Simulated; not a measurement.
## Electronic structure of C3H9FGe in real space

```xyz
14

C     0.0247    0.6751    0.4644
C    -2.7974   -0.7709    1.1351
C    -2.2905    0.5121   -1.7980
F    -0.8405   -1.8507   -0.7900
Ge   -1.4951   -0.3137   -0.2308
H     0.7764    0.8264   -0.3248
H    -0.2905    1.6618    0.8387
H     0.4947    0.1230    1.2922
H    -3.2601    0.1374    1.5521
H    -3.5921   -1.4027    0.7107
H    -2.3140   -1.3229    1.9552
H    -1.5290    0.6675   -2.5771
H    -2.7316    1.4885   -1.5426
H    -3.0832   -0.1310   -2.2089
```

Geometry: r2SCAN-D4/def2-SVP.

These are results of an electronic-structure code, isolated molecule in a Gaussian basis; Kohn-Sham density functional theory, functional PBE0, not measurements.

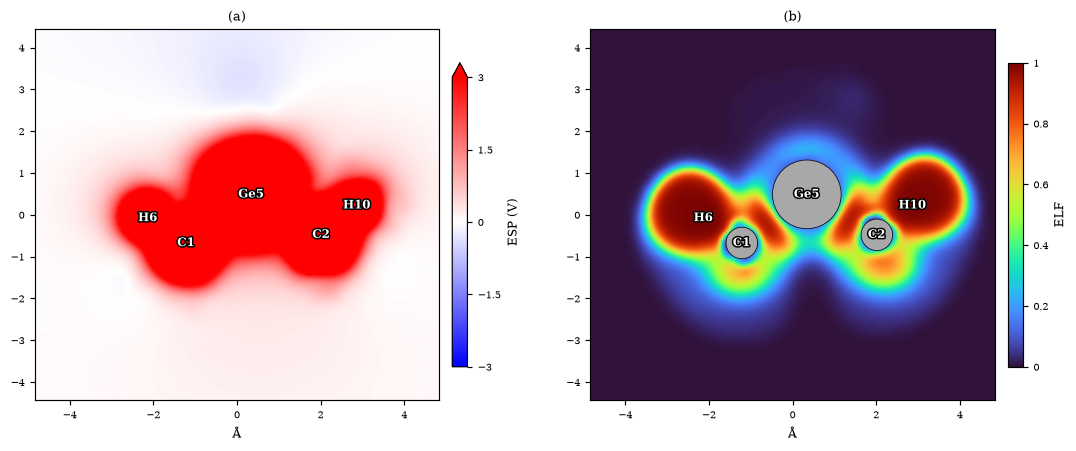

Figure 1. (a) molecular electrostatic potential; (b) electron localisation function on the plane of atoms Ge5, C1 and H6. Grey discs cover the atomic cores in the ELF map.

Describe what can be read from this map.

- The plane passes through C, Ge and H nuclei.
- C–Ge (1.94 Å): the ELF peaks at about 0.95 in the valence shell of C, 0.7 Å from its nucleus, and is about 0.70 at the midpoint.
- C–H (1.10 Å): the ELF climbs to about 1 towards the hydrogen, as it does in any bond to H: a covalent bond by its length.
- In this plane, outside the dense part of the molecule, the potential is most negative (−0.3 V) near C1, C2 and C3, which lies off the plane.

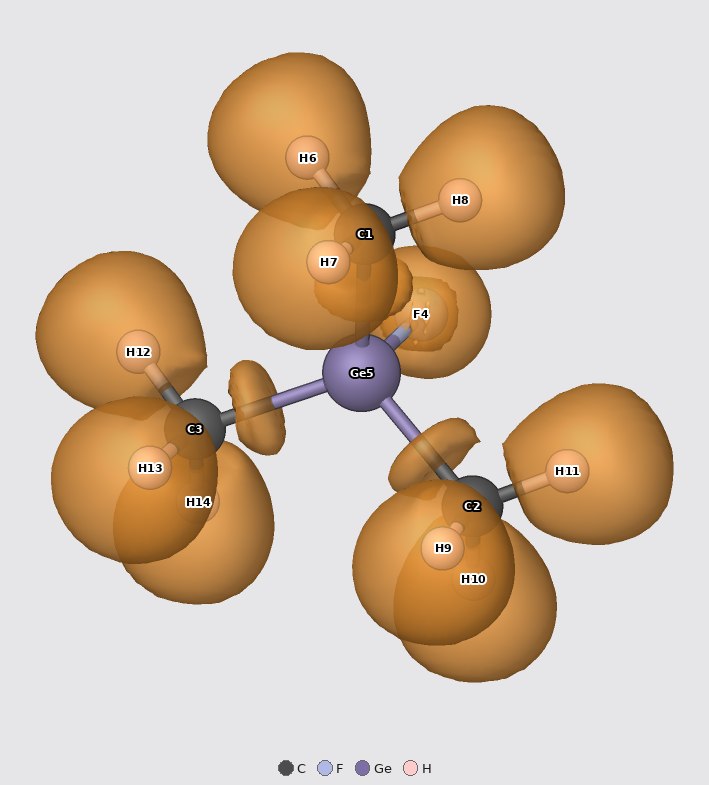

Figure 2. Isosurface of the electron localisation function at 0.8 (orange), seen at a tilt. Core shells and regions of very low density are left out.

Describe the localisation domains.

The ELF exceeds this value in nine regions around hydrogen nuclei, three lobes of the valence shell of C pointing towards Ge (polar bonds) and one region wrapped around F (its valence shell). Along the contacts the grid gives the following. Ge–F (1.76 Å): the ELF peaks at about 0.85 in the valence shell of F, 0.5 Å from its nucleus, and is about 0.20 at the midpoint.

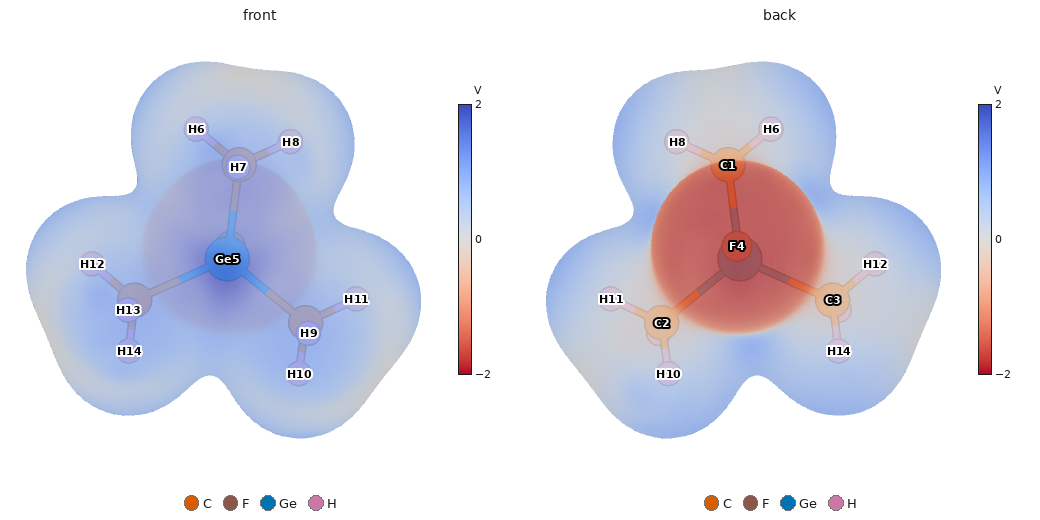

Figure 3. The electrostatic potential painted on the density surface at 0.002 e/bohr³, seen from the front and from behind; red is negative and blue positive.

Where is the surface potential most negative and most positive?

The most negative region (about −1.7 V) lies over F4, the most positive (about +1.4 V) over Ge5.

What dipole moment does the calculation give?

Its dipole moment is 2.74 D.

Timing: the run behind this (14 atoms in its input) took 16 s of wall time on 2 threads of Intel Xeon at 2.5 GHz (Skylake/Cascade Lake). The command was `dft run input.yaml --threads 2 --pin off --max-ram 4350MiB --events-out events.jsonl --progress --plain --runs-dir runs`. The host was shared, and the program was a development build.
